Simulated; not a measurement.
# Ti2C: what a guessed cell relaxes into

The task: take a trial cell of Ti2C to zero force and stress.

Method: DFT PBE, scalar-relativistic, plane waves, PAW.

### Step 1. The system as given

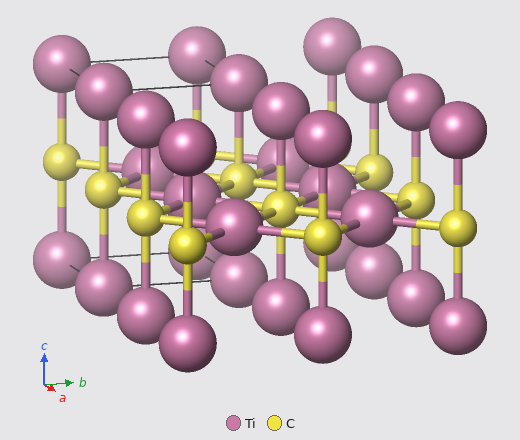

The starting structure, seen slightly off an axis (titanium pink, carbon yellow). 3×2×1 cells are drawn. Atoms on the faces are drawn again on the opposite ones.

As a file:

```cif
data_structure
_symmetry_space_group_name_H-M 'P4/mmm'
_symmetry_Int_Tables_number 123
_cell_length_a 3.1014
_cell_length_b 3.1014
_cell_length_c 4.3860
_cell_angle_alpha 90.000
_cell_angle_beta 90.000
_cell_angle_gamma 90.000
_cell_volume 42.19
loop_
_atom_site_label
_atom_site_type_symbol
_atom_site_symmetry_multiplicity
_atom_site_Wyckoff_symbol
_atom_site_fract_x
_atom_site_fract_y
_atom_site_fract_z
_atom_site_occupancy
Ti1 Ti 1 a 0.00000 0.00000 0.00000 1
Ti2 Ti 1 d 0.50000 0.50000 0.50000 1
C1 C 1 b 0.00000 0.00000 0.50000 1
```

Recipe of the guess: ordered vacancies on the anion sites of rock salt (P4/mmm, No. 123). Its size is a rough estimate.

### Step 2. The guess as it stands, on a coarse mesh

File input.yaml:

```yaml
crystal:
  lattice:
    - [3.10137034, 0.0, 0.0]
    - [0.0, 3.10137034, 0.0]
    - [0.0, 0.0, 4.386]
  atoms:
    - { symbol: Ti, position: [0.0, 0.0, 0.0] }
    - { symbol: Ti, position: [0.5, 0.5, 0.5] }
    - { symbol: C, position: [0.0, 0.0, 0.5] }
basis:
  ecutwfc: 420
kpoints:
  mp_grid: { grid: [6, 6, 4] }
hamiltonian:
  xc: pbe
scf:
  occupations: { method: gaussian, width: 0.1 }
  lower_state_search: "off"
output:
  forces: true
  stress: true
  eigenvalues: true
```

Started as:

```bash
dft run input.yaml --threads 1 --pin off --max-ram 2048MiB --backend cpu --events-out ev --progress --plain --runs-dir out
```

Output, shortened:

```text
Warning: RAYON_NUM_THREADS=1 ignored (pool sized by the plan → 1); use --threads N
[...]
Pseudopotentials: kind: paw
Pseudopotential: Ti, paw, valence charge 12, recommended cutoff 420 eV (normal), Ti.paw
Pseudopotential: C, paw, valence charge 4, recommended cutoff 420 eV (normal), C.paw
Functional definition: PBE
[...]
Crystal: 3 atoms, lattice volume = 42.187 Å³
Basis set: ecut = 420 eV, 823 PW (Γ), exchange–correlation on 48×48×60 points (8 copies of the dense FFT grid, shifted against one another)
Bands: 18, of which v1, the nominal top of the filled ones, is band 14 counted from 1 (13 counted from 0)
Symmetry: 16 space group operations
Space group: P4/mmm (ITA 123), of the structure as read, at distance tolerance 3.5e-5 Å
k-points: 30 of 144
[...]
SCF iter   1: F=—  HF=-5251.693516 eV  |F-HF|=—  |Δ(HF+E_count)|=         —  Δρ=1.26e-2  dr2=8.60e-2  ethr=1.77e-3  ⟨swp⟩=4.1  Hψ=2246  notcnv=0
[...]
SCF iter   7: F=-5251.685908 eV  HF=-5251.685908 eV  |F-HF|=4.32e-9  |Δ(HF+E_count)|=   4.30e-9  Δρ=3.80e-6  dr2=8.73e-9  ethr=3.57e-10  ⟨swp⟩=3.5  Hψ=1554  notcnv=0
the search or the solves at the SCF's close seem to have found levels that the self-consistency loop had missed (the run counts 1). By its estimate they hold under 1e-12 electrons; where the run keeps them, the occupations were computed again with them
[...]
SCF converged after 7 iterations
Free energy (F): -5251.685908 eV
[...]
E sigma→0 (E₀):  -5251.677139 eV
Entropy (-TS):   -0.017536 eV (-5.845 meV/atom)
Fermi energy:    12.225379 eV
[...]
--- Forces (eV/Å), atoms counted from 1 ---
  atom   1  Ti    -0.00000000     0.00000000     0.00000000
  atom   2  Ti     0.00000000     0.00000000     0.00000000
  atom   3  C     -0.00000000     0.00000000     0.00000000
[...]
--- Stress (GPa, compression-positive) ---
       -8.733507       0.000000       0.000000
        0.000000      -8.733507       0.000000
        0.000000       0.000000     -17.182231
  P = ⅓ Tr σ = -11.5497 GPa (-115.497 kbar)
--- Band table (eV; the first three rows and the last of 30) ---
  k-point 0: bands = ["-44.5587", "-44.4708", "-20.9499", "-20.7419", "-20.7419", "-20.5952", "-20.5863", "-20.5863", "0.8088", "8.8327", "10.1105", "10.8736", "12.8134", "12.8134", "12.9907", "12.9907", "13.0033", "14.0320"]
[...]
```

It took 3 s on 1 thread of Arm Neoverse V2, shared host; peak memory 0.3 GiB.

The probe gives pressure -11.5 GPa, largest force 0.00 eV/Å, gap on this mesh none (metal). A guess like this is first relaxed loosely on the coarse mesh.

### Step 3. Rough relaxation on the coarse mesh

input.yaml, as its differences from that of step 2:

```diff
@@ -22 +22,6 @@
   eigenvalues: true
+relax:
+  adjacent_minimum: "off"
+  f_tol: 0.04
+  max_steps: 70
+  cell: { stress_tol: 0.4 }
```

Started as:

```bash
dft run input.yaml --threads 1 --pin off --max-ram 2048MiB --backend cpu --events-out ev --progress --plain --runs-dir out
```

Output:

```text
Warning: RAYON_NUM_THREADS=1 ignored (pool sized by the plan → 1); use --threads N
Engine: dft, aarch64-unknown-linux-gnu
[... 4 set-up lines as earlier in the session ...]
  parameter kappa = 0.804
  parameter beta = 0.06672455060314922
  exchange = pbe_x(kappa = kappa, mu = beta*pi^2/3)
  correlation = pbe_c(beta = beta)
Crystal: 3 atoms, lattice volume = 42.187 Å³
Basis set: ecut = 420 eV, 823 PW (Γ), exchange–correlation on 48×48×60 points (8 copies of the dense FFT grid, shifted against one another)
Bands: 18, of which v1, the nominal top of the filled ones, is band 14 counted from 1 (13 counted from 0)
[... 2 set-up lines as earlier in the session ...]
k-points: 30 of 144
Non-local potential: Ti, projectors of the file, l = 0: 3, l = 1: 2, l = 2: 3, l = 3: 1
Non-local potential: C, projectors of the file, l = 0: 2, l = 1: 2, l = 2: 1
PAW form: soft (Blöchl's): semilocal exchange-correlation on the pseudo side does not see the compensation charge
PAW one-centre angular grid: Ti, 590 points (default); XC on 64 Gauss nodes
PAW one-centre angular grid: C, 110 points (default); XC on 64 Gauss nodes
Initial density: superposition of atomic densities (neutral atoms: chi_scale 0, normalization atom), corrected by the library's trained network
Initial wavefunctions: pseudopotential atomic-orbital guess
Functional: x = pbe(κ = 0.804, μ = 0.2195149727645171), c = pbe(β = 0.06672455060314922)
SCF iter   1: F=—  HF=-5251.693508 eV  |F-HF|=—  |Δ(HF+E_count)|=         —  Δρ=1.26e-2  dr2=8.60e-2  ethr=1.77e-3  ⟨swp⟩=4.1  Hψ=2238  notcnv=0
preconditioner: auto → Kerker (q_TF=auto, 2.548 Å⁻¹)  [metal: Δε(μ)=0.022 eV  Ē_g=4.902 eV  σ=0.100 eV  W_gap=0.12  n_scr=14 (ndim 8)  ℏωp=19.8 eV  f_vac=0.000  D(μ)=3.57/eV (n_scr^D=36)]
SCF iter   2: F=—  HF=-5251.687008 eV  |F-HF|=—  |Δ(HF+E_count)|=   6.50e-3  Δρ=5.97e-3  dr2=1.83e-2  ethr=3.07e-4  ⟨swp⟩=1.1  Hψ=783  notcnv=0
SCF iter   3: F=—  HF=-5251.685867 eV  |F-HF|=—  |Δ(HF+E_count)|=   1.14e-3  Δρ=9.74e-4  dr2=2.81e-4  ethr=6.55e-5  ⟨swp⟩=1.5  Hψ=559  notcnv=0
SCF iter   4: F=—  HF=-5251.685907 eV  |F-HF|=—  |Δ(HF+E_count)|=   4.05e-5  Δρ=2.49e-4  dr2=2.32e-5  ethr=1.00e-6  ⟨swp⟩=2.3  Hψ=703  notcnv=0
SCF iter   5: F=—  HF=-5251.685908 eV  |F-HF|=—  |Δ(HF+E_count)|=   2.83e-7  Δρ=7.82e-5  dr2=2.35e-6  ethr=8.28e-8  ⟨swp⟩=2.7  Hψ=900  notcnv=0
SCF iter   6: F=—  HF=-5251.685908 eV  |F-HF|=—  |Δ(HF+E_count)|=   8.47e-8  Δρ=2.04e-5  dr2=1.84e-7  ethr=8.41e-9  ⟨swp⟩=2.2  Hψ=745  notcnv=0
SCF iter   7: F=-5251.685908 eV  HF=-5251.685908 eV  |F-HF|=4.38e-9  |Δ(HF+E_count)|=   4.49e-9  Δρ=3.81e-6  dr2=8.82e-9  ethr=3.57e-10  ⟨swp⟩=3.5  Hψ=1553  notcnv=0
the search or the solves at the SCF's close seem to have found levels that the self-consistency loop had missed (the run counts 1). By its estimate they hold under 1e-12 electrons; where the run keeps them, the occupations were computed again with them
SCF 1 converged in 7 iterations: F = -5251.685908 eV  dr2 = 8.82e-9
relax step   1: F+E_penalty+E_count = -5251.68590754 eV  Δ(F+E_penalty+E_count) = +0.000e0 eV  max|allowed force component| = 2.025e-29 eV/Å  Δτ_max = 0.0000 Å  P = -11.550 GPa  Ω = 42.187 Å³  (7 SCF iters, dr2 threshold 1.00e-7 eV, accepted)
Crystal: 3 atoms, lattice volume = 38.684 Å³
Basis set: ecut = 420 eV, 751 PW (Γ), exchange–correlation on 48×48×60 points (8 copies of the dense FFT grid, shifted against one another)
Initial density: handed on by an earlier stage of this run
Initial wavefunctions: those handed on with the density
iter 1 solved again at ethr=6.85e-4 eV; its pass at ethr=3.10e-3 eV (dr2=1.92e-1 eV) is discarded
SCF iter   1: F=—  HF=-5251.859884 eV  |F-HF|=—  |Δ(HF+E_count)|=         —  Δρ=1.81e-2  dr2=1.96e-1  ethr=6.85e-4  ⟨swp⟩=1.0  Hψ=3492  notcnv=0
preconditioner: auto → Kerker (q_TF=auto, 2.585 Å⁻¹)  [metal: Δε(μ)=0.035 eV  Ē_g=5.419 eV  σ=0.100 eV  W_gap=0.19  n_scr=14 (ndim 8)  ℏωp=20.7 eV  f_vac=0.000  D(μ)=2.86/eV (n_scr^D=36)]
SCF iter   2: F=—  HF=-5251.825593 eV  |F-HF|=—  |Δ(HF+E_count)|=   3.43e-2  Δρ=5.82e-3  dr2=2.39e-2  ethr=6.85e-4  ⟨swp⟩=2.0  Hψ=817  notcnv=0
SCF iter   3: F=—  HF=-5251.821558 eV  |F-HF|=—  |Δ(HF+E_count)|=   4.04e-3  Δρ=1.38e-3  dr2=6.69e-4  ethr=8.53e-5  ⟨swp⟩=2.0  Hψ=670  notcnv=0
SCF iter   4: F=—  HF=-5251.821527 eV  |F-HF|=—  |Δ(HF+E_count)|=   3.07e-5  Δρ=3.68e-4  dr2=8.71e-5  ethr=2.39e-6  ⟨swp⟩=1.9  Hψ=659  notcnv=0
SCF iter   5: F=—  HF=-5251.821470 eV  |F-HF|=—  |Δ(HF+E_count)|=   5.76e-5  Δρ=7.92e-5  dr2=2.35e-6  ethr=3.11e-7  ⟨swp⟩=2.0  Hψ=662  notcnv=0
SCF iter   6: F=-5251.821469 eV  HF=-5251.821469 eV  |F-HF|=3.68e-8  |Δ(HF+E_count)|=   3.38e-7  Δρ=1.63e-5  dr2=1.22e-7  ethr=1.07e-9  ⟨swp⟩=5.7  Hψ=2305  notcnv=0
SCF 2 converged in 6 iterations: F = -5251.821469 eV  dr2 = 1.22e-7
relax step   2: F+E_penalty+E_count = -5251.82146932 eV  Δ(F+E_penalty+E_count) = -1.356e-1 eV  max|allowed force component| = 1.185e-28 eV/Å  Δτ_max = 0.0000 Å  P = +2.633 GPa  Ω = 38.684 Å³  energy of the carried Pulay correction = +2.875e-3 eV  (6 SCF iters, dr2 threshold 3.00e-7 eV, accepted)
Crystal: 3 atoms, lattice volume = 39.228 Å³
Basis set: ecut = 420 eV, 759 PW (Γ), exchange–correlation on 48×48×60 points (8 copies of the dense FFT grid, shifted against one another)
iter 1 solved again at ethr=1.77e-5 eV; its pass at ethr=3.10e-3 eV (dr2=4.96e-3 eV) is discarded
SCF iter   1: F=—  HF=-5251.828526 eV  |F-HF|=—  |Δ(HF+E_count)|=         —  Δρ=2.76e-3  dr2=5.00e-3  ethr=1.77e-5  ⟨swp⟩=1.0  Hψ=3391  notcnv=0
preconditioner: auto → Kerker (q_TF=auto, 2.579 Å⁻¹)  [metal: Δε(μ)=0.082 eV  Ē_g=5.206 eV  σ=0.100 eV  W_gap=0.44  n_scr=14 (ndim 8)  ℏωp=20.5 eV  f_vac=0.000  D(μ)=2.84/eV (n_scr^D=28)]
SCF iter   2: F=—  HF=-5251.827771 eV  |F-HF|=—  |Δ(HF+E_count)|=   7.55e-4  Δρ=1.06e-3  dr2=8.43e-4  ethr=1.77e-5  ⟨swp⟩=2.0  Hψ=617  notcnv=0
SCF iter   3: F=—  HF=-5251.827623 eV  |F-HF|=—  |Δ(HF+E_count)|=   1.48e-4  Δρ=2.74e-4  dr2=4.76e-5  ethr=3.01e-6  ⟨swp⟩=2.0  Hψ=632  notcnv=0
SCF iter   4: F=—  HF=-5251.827574 eV  |F-HF|=—  |Δ(HF+E_count)|=   4.96e-5  Δρ=6.83e-5  dr2=2.20e-6  ethr=1.70e-7  ⟨swp⟩=2.1  Hψ=647  notcnv=0
iter 5 did not close the SCF: its close was put off for the readings that it lacked (scf_convergence_deferred on its scf_iter line)
SCF iter   5: F=-5251.827573 eV  HF=-5251.827573 eV  |F-HF|=1.05e-7  |Δ(HF+E_count)|=   5.80e-7  Δρ=2.00e-5  dr2=1.96e-7  ethr=7.86e-9  ⟨swp⟩=2.3  Hψ=752  notcnv=0
SCF iter   6: F=-5251.827573 eV  HF=-5251.827573 eV  |F-HF|=2.18e-9  |Δ(HF+E_count)|=   3.68e-8  Δρ=3.84e-6  dr2=6.28e-9  ethr=7.00e-10  ⟨swp⟩=2.4  Hψ=1824  notcnv=0
SCF 3 converged in 6 iterations: F = -5251.827573 eV  dr2 = 6.28e-9
relax step   3: F+E_penalty+E_count = -5251.82757324 eV  Δ(F+E_penalty+E_count) = -6.104e-3 eV  max|allowed force component| = 3.944e-31 eV/Å  Δτ_max = 0.0000 Å  P = +0.062 GPa  Ω = 39.228 Å³  energy of the carried Pulay correction = +2.406e-3 eV  (6 SCF iters, dr2 threshold 3.00e-7 eV, accepted)
Crystal: 3 atoms, lattice volume = 39.244 Å³
iter 1 solved again at ethr=4.10e-7 eV; its pass at ethr=3.10e-3 eV (dr2=1.15e-4 eV) is discarded
SCF iter   1: F=—  HF=-5251.828090 eV  |F-HF|=—  |Δ(HF+E_count)|=         —  Δρ=6.96e-4  dr2=1.52e-4  ethr=4.10e-7  ⟨swp⟩=2.1  Hψ=3397  notcnv=0
preconditioner: auto → Kerker (q_TF=auto, 2.579 Å⁻¹)  [metal: Δε(μ)=0.089 eV  Ē_g=5.228 eV  σ=0.100 eV  W_gap=0.47  n_scr=14 (ndim 8)  ℏωp=20.5 eV  f_vac=0.000  D(μ)=2.79/eV (n_scr^D=28)]
SCF iter   2: F=—  HF=-5251.828018 eV  |F-HF|=—  |Δ(HF+E_count)|=   7.15e-5  Δρ=3.72e-4  dr2=4.66e-5  ethr=4.10e-7  ⟨swp⟩=1.3  Hψ=550  notcnv=0
SCF iter   3: F=—  HF=-5251.828005 eV  |F-HF|=—  |Δ(HF+E_count)|=   1.36e-5  Δρ=5.45e-5  dr2=1.32e-6  ethr=1.66e-7  ⟨swp⟩=2.0  Hψ=649  notcnv=0
iter 4 did not close the SCF: its close was put off for the readings that it lacked (scf_convergence_deferred on its scf_iter line)
SCF iter   4: F=-5251.828004 eV  HF=-5251.828005 eV  |F-HF|=4.12e-8  |Δ(HF+E_count)|=   3.12e-7  Δρ=1.71e-5  dr2=9.54e-8  ethr=4.71e-9  ⟨swp⟩=2.0  Hψ=711  notcnv=0
iter 5 did not close the SCF: its close was put off for the readings that it lacked (scf_convergence_deferred on its scf_iter line)
SCF iter   5: F=-5251.828004 eV  HF=-5251.828005 eV  |F-HF|=4.37e-9  |Δ(HF+E_count)|=   1.15e-8  Δρ=5.13e-6  dr2=9.35e-9  ethr=3.41e-10  ⟨swp⟩=2.5  Hψ=909  notcnv=0
SCF iter   6: F=-5251.828005 eV  HF=-5251.828005 eV  |F-HF|=1.66e-10  |Δ(HF+E_count)|=   1.72e-9  Δρ=1.07e-6  dr2=4.56e-10  ethr=3.34e-11  ⟨swp⟩=1.6  Hψ=1623  notcnv=0
the search or the solves at the SCF's close seem to have found levels that the self-consistency loop had missed (the run counts 1). By its estimate they hold under 1e-12 electrons; where the run keeps them, the occupations were computed again with them
SCF 4 converged in 6 iterations: F = -5251.828005 eV  dr2 = 4.56e-10
relax step   4: F+E_penalty+E_count = -5251.82800450 eV  Δ(F+E_penalty+E_count) = -4.313e-4 eV  max|allowed force component| = 2.104e-30 eV/Å  Δτ_max = 0.0000 Å  P = +0.038 GPa  Ω = 39.244 Å³  energy of the carried Pulay correction = +2.390e-3 eV  (6 SCF iters, dr2 threshold 3.00e-7 eV, accepted)
Initial wavefunctions: pseudopotential atomic-orbital guess (no wavefunctions were taken with the density)
iter 1 solved again at ethr=1.20e-8 eV; its pass at ethr=3.10e-3 eV (dr2=3.37e-6 eV) is discarded
SCF iter   1: F=—  HF=-5251.826069 eV  |F-HF|=—  |Δ(HF+E_count)|=         —  Δρ=1.99e-4  dr2=2.68e-6  ethr=1.20e-8  ⟨swp⟩=2.5  Hψ=3556  notcnv=0
preconditioner: auto → Kerker (q_TF=auto, 2.579 Å⁻¹)  [metal: Δε(μ)=0.094 eV  Ē_g=5.228 eV  σ=0.100 eV  W_gap=0.49  n_scr=14 (ndim 8)  ℏωp=20.5 eV  f_vac=0.000  D(μ)=2.78/eV (n_scr^D=28)]
SCF iter   2: F=—  HF=-5251.826027 eV  |F-HF|=—  |Δ(HF+E_count)|=   4.17e-5  Δρ=1.06e-4  dr2=5.95e-7  ethr=9.59e-9  ⟨swp⟩=2.1  Hψ=723  notcnv=0
SCF iter   3: F=—  HF=-5251.826028 eV  |F-HF|=—  |Δ(HF+E_count)|=   1.35e-6  Δρ=1.71e-5  dr2=1.72e-8  ethr=2.13e-9  ⟨swp⟩=2.0  Hψ=694  notcnv=0
iter 4 did not close the SCF: its close was put off for the readings that it lacked (scf_convergence_deferred on its scf_iter line)
SCF iter   4: F=-5251.826028 eV  HF=-5251.826028 eV  |F-HF|=2.60e-10  |Δ(HF+E_count)|=   3.51e-8  Δρ=1.44e-6  dr2=3.05e-10  ethr=6.14e-11  ⟨swp⟩=2.3  Hψ=807  notcnv=0
iter 5 did not close the SCF: its close was put off for the readings that it lacked (scf_convergence_deferred on its scf_iter line)
SCF iter   5: F=-5251.826028 eV  HF=-5251.826028 eV  |F-HF|=2.18e-11  |Δ(HF+E_count)|=  3.53e-10  Δρ=3.67e-7  dr2=5.10e-11  ethr=1.09e-12  ⟨swp⟩=2.4  Hψ=842  notcnv=0
SCF iter   6: F=-5251.826028 eV  HF=-5251.826028 eV  |F-HF|=9.09e-13  |Δ(HF+E_count)|=  5.46e-12  Δρ=7.80e-8  dr2=1.98e-12  ethr=1.00e-12  ⟨swp⟩=2.0  Hψ=1479  notcnv=0
SCF 5 converged in 6 iterations: F = -5251.826028 eV  dr2 = 1.98e-12
relax step   5: F+E_penalty+E_count = -5251.82602824 eV  Δ(F+E_penalty+E_count) = +1.976e-3 eV  max|allowed force component| = 1.315e-31 eV/Å  Δτ_max = 0.0000 Å  P = +0.002 GPa  Ω = 39.244 Å³  stress off target by 4.92e-2 GPa  SCF on the basis re-selected at this cell (its energy is not comparable with the rows above)  (6 SCF iters)
basis re-selected at this cell: Δ(F+E_penalty+E_count) = +1.976e-3 eV, ΔP = -0.036 GPa vs the last step (what re-selecting the basis moved, of the pressure what is left beyond the Pulay correction that the steps carried, after the strain that the cell walked since its last selection, with what the two solves' SCF thresholds leave and, on support functions, any second-order correction that the steps lacked; it is no measure of the basis error at this ecutwfc). This SCF's stress stands 4.92e-2 GPa from its target on what of the cell is left free (relax.cell.stress_tol is 4.00e-1 GPa) and its largest allowed force component is 1.31e-31 eV/Å (relax.f_tol is 4.00e-2 eV/Å): within both
SCF converged after 6 iterations
Free energy (F): -5251.826028 eV
Harris-Foulkes:  -5251.826028 eV  (|F-HF|=9.09e-13)
Internal energy: -5251.812137 eV  (E = F + TS)
E sigma→0 (E₀):  -5251.819082 eV
Entropy (-TS):   -0.013892 eV (-4.631 meV/atom)
Fermi energy:    13.293937 eV
--- Per-component energies (eV) ---
  E_band       = -289.595441
  E_kinetic    = 633.744109
  E_local      = -1687.156542  (includes V_loc(G=0)·N_el)
  E_nonlocal   = 40.088565
  E_hartree    = 687.487916
  E_xc         = -244.437604
  E_vxc        = -305.431578  (∫ρ·V_xc dr)
  E_paw        = -2192.732502  (= ΣΔE_a)
  E_vpaw       = -345.816115  (= ΣTr[D̂ρ^β])
  E_aug_tail   = 0.000266  (compensation charges beyond the density's cutoff)
  E_ewald      = -2488.806345
  E_smearing   = -0.013892  (= −TS)
  E_closure    = -0.000000  (closes the sum)
  Σ components = -5251.826028   (vs F -5251.826028, Δ=0.00e0)
--- Forces (eV/Å), atoms counted from 1 ---
  atom   1  Ti    -0.00000000     0.00000000     0.00000000
  atom   2  Ti     0.00000000     0.00000000     0.00000000
  atom   3  C     -0.00000000     0.00000000     0.00000000
  max |Σ_I F_I| component: 3.94e-31 eV/Å
--- Stress (GPa, compression-positive) ---
        0.027072       0.000000       0.000000
        0.000000       0.027072       0.000000
        0.000000       0.000000      -0.049200
  P = ⅓ Tr σ = 0.0016 GPa (0.016 kbar)
--- Band table (eV; the first three rows and the last of 30) ---
  k-point 0: bands = ["-43.2873", "-43.1669", "-19.7319", "-19.4870", "-19.4870", "-19.2929", "-19.2929", "-19.2663", "1.6028", "9.7925", "11.4486", "11.7494", "13.8613", "13.8613", "14.0608", "14.0608", "14.3120", "15.1608"]
  k-point 1: bands = ["-43.2722", "-43.1821", "-19.6711", "-19.4591", "-19.4591", "-19.3398", "-19.3210", "-19.3210", "1.9673", "9.2862", "11.0728", "12.0429", "13.0289", "13.0289", "13.8645", "14.8484", "14.8484", "15.2145"]
  k-point 2: bands = ["-43.2480", "-43.2064", "-19.5401", "-19.4834", "-19.4011", "-19.4011", "-19.3790", "-19.3790", "2.4096", "8.3579", "11.4090", "12.6460", "12.6657", "12.6657", "13.1143", "14.5897", "15.1092", "15.1092"]
  k-point 29: bands = ["-43.1983", "-43.1627", "-19.6231", "-19.6231", "-19.5706", "-19.5706", "-19.4886", "-19.4334", "3.7251", "10.0285", "10.0285", "10.3081", "12.2811", "12.8779", "12.8779", "15.3959", "16.5206", "16.5206"]
--- Relaxed structure (4 steps of the walk, 4 accepted, 1 SCFs on fresh bases) ---
  F+E_penalty+E_count = -5251.82602824 eV   max|allowed force component| = 1.315e-31 eV/Å   (the final SCF, on the basis selected at the relaxed cell)
  cell:  # Å, volume = 39.2439 Å³
    - [3.0605341951507112, -3.4316170365228903e-34, 0.0]
    - [-3.4316170365228903e-34, 3.0605341951507112, 0.0]
    - [0.0, 0.0, 4.189645935935989]
  atoms:
    - { symbol: Ti, position: [-1.386884851186404e-33, -8.538656733050623e-35, 0.0] }
    - { symbol: Ti, position: [0.5, 0.5, 0.5] }
    - { symbol: C, position: [-9.211399384745519e-34, 4.2693283665253097e-35, 0.5] }
```

Run time: 7 s. Hardware: 1 thread of Arm Neoverse V2, shared host; peak memory 0.32 GiB.

The steps of the relaxation:

```csv
step,E - E(step 1) (eV/cell),largest force component (eV/Å),pressure (GPa),volume (Å³)
1,0.0000,0.0000,-11.55,42.19
2,-0.1356,0.0000,2.63,38.68
3,-0.1417,0.0000,0.06,39.23
4,-0.1421,0.0000,0.04,39.24
5,-0.1401,0.0000,0.00,39.24
```

Step 1 is the start. Step 5 repeats the geometry before it on a plane-wave basis chosen anew for that cell, so its energy need not be comparable with the rows above.

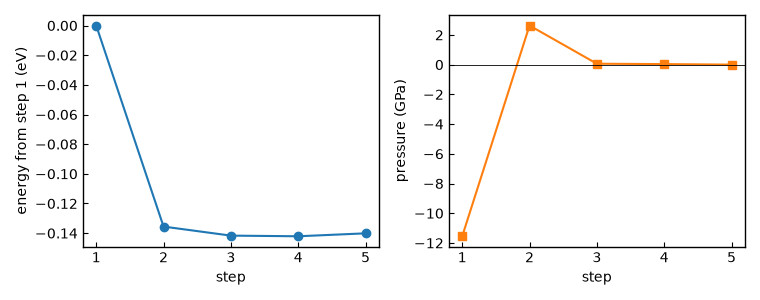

Energy and pressure along the relaxation.

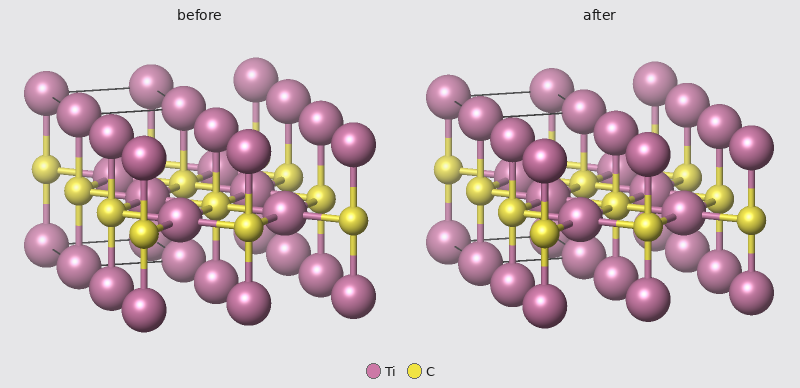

The structure before (left) and after (right) the relaxation, drawn at the same scale.

|  | before | after | change |
| --- | --- | --- | --- |
| a (Å) | 3.101 | 3.061 | -1.3 % |
| b (Å) | 3.101 | 3.061 | -1.3 % |
| c (Å) | 4.386 | 4.190 | -4.5 % |
| volume (Å³/atom) | 14.06 | 13.08 | -7.0 % |
| shortest distance (Å) | 2.193 | 2.095 | -4.5 % |
| space group (0.01 Å) | P4/mmm | P4/mmm | same |

Forces and stress were held to the start's 16 operations: a distortion of lower symmetry was not tested.

(Continued in part 2 of 2.)
